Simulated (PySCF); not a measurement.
C$_{5}$H$_{5}$NO$_{2}$Si

```json
{"atom": "C", "x (Å)": "-2.2617", "y (Å)": "-1.2987", "z (Å)": "1.3499"}
{"atom": "C", "x (Å)": "-1.8287", "y (Å)": "-0.7347", "z (Å)": "0.3882"}
{"atom": "C", "x (Å)": "-1.2756", "y (Å)": "-0.0333", "z (Å)": "-0.7592"}
{"atom": "C", "x (Å)": "-1.5510", "y (Å)": "1.3831", "z (Å)": "-0.6493"}
{"atom": "N", "x (Å)": "-1.7528", "y (Å)": "2.5030", "z (Å)": "-0.5585"}
{"atom": "C", "x (Å)": "0.2489", "y (Å)": "-0.2469", "z (Å)": "-0.7832"}
{"atom": "O", "x (Å)": "0.7999", "y (Å)": "-0.8900", "z (Å)": "-1.6311"}
{"atom": "O", "x (Å)": "0.8558", "y (Å)": "0.3406", "z (Å)": "0.2171"}
{"atom": "Si", "x (Å)": "2.5151", "y (Å)": "0.2969", "z (Å)": "0.4266"}
{"atom": "H", "x (Å)": "-2.6583", "y (Å)": "-1.8019", "z (Å)": "2.1802"}
{"atom": "H", "x (Å)": "-1.7026", "y (Å)": "-0.4262", "z (Å)": "-1.6904"}
{"atom": "H", "x (Å)": "3.1372", "y (Å)": "0.8617", "z (Å)": "-0.7638"}
{"atom": "H", "x (Å)": "2.5728", "y (Å)": "1.1386", "z (Å)": "1.6097"}
{"atom": "H", "x (Å)": "2.9002", "y (Å)": "-1.0927", "z (Å)": "0.6417"}
```

Geometry: GFN2-xTB.

All numbers below come from CAM-B3LYP/def2-SVPD, SCF density, gas phase (PySCF 2.14.0).

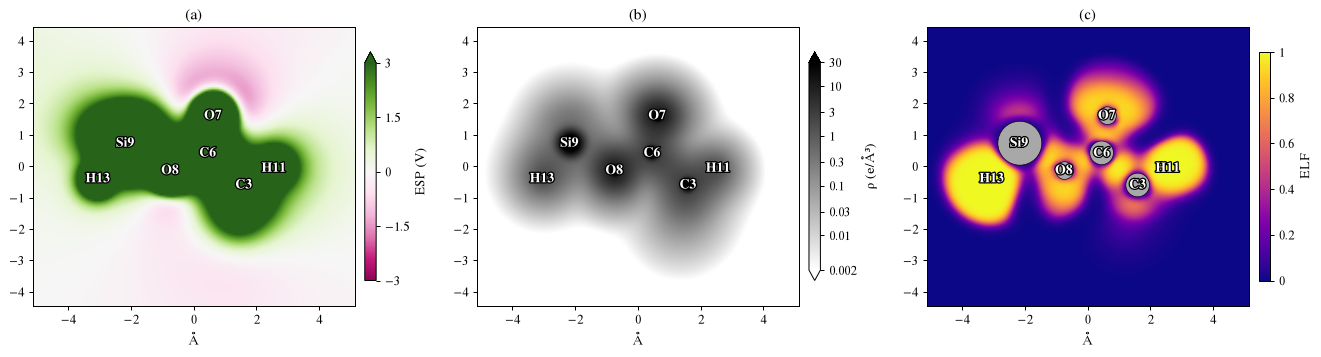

Figure 1. (a) electrostatic potential; (b) total electron density; (c) electron localisation function on the plane of atoms O7, C6 and O8. Grey discs cover the atomic cores in the ELF map.

**Read the bonding off the picture.**

- The plane passes through C, O, Si and H nuclei.
- C–O (1.20 Å): the density is about 3.4 e/Å³ at the midpoint; the ELF peaks at about 0.85 between the atoms (a multiple bond).
- Si–O (1.67 Å): ρ at the midpoint is about 1 e/Å³; the ELF peaks at about 0.90 between the atoms: a shared but strongly polarised pair.
- C–O (1.31 Å): ρ at the midpoint is about 2.6 e/Å³; the ELF peaks at about 0.90 between the atoms: a shared but strongly polarised pair.
- Si–H (1.45 Å): the density is about 0.83 e/Å³ at the midpoint; the ELF climbs to about 1 towards the hydrogen, as it does in any bond to H.
- The ELF also peaks beside O8 and O7, away from the bonds: lone-pair regions.
- In this plane, outside the dense part of the molecule, the potential is most negative (−1.4 V) near O7.

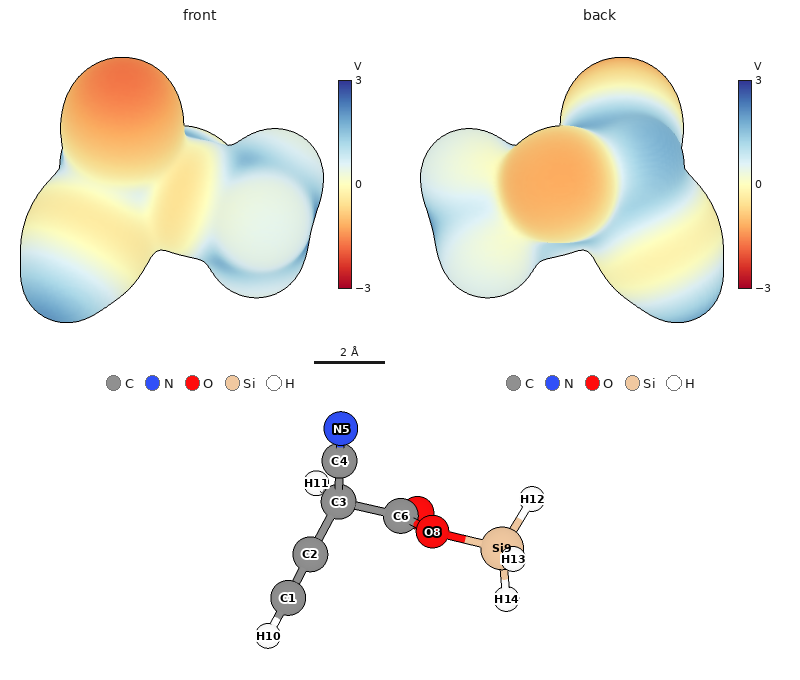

Figure 2. The electrostatic potential painted on the density surface at 0.002 e/bohr³, seen from the front and from behind; the colour scale runs from red (negative) to blue (positive). The bare structure is drawn below in the same view.

**Where is the surface potential most negative and most positive?**

The most negative region (about −1.7 V) lies over N5, the most positive (about +2.3 V) over Si9. N5 is a likely acceptor of a hydrogen bond.

**What dipole moment does the calculation give?**

Its dipole moment is 3.03 D.

Cost: the TDDFT CAM-B3LYP/def2-SVPD run behind this (14 atoms in its input) took 45 s of wall time on one thread of Intel Xeon 6975P-C, with a peak memory of 1.1 GiB. The host was shared with other jobs, which can slow a run.
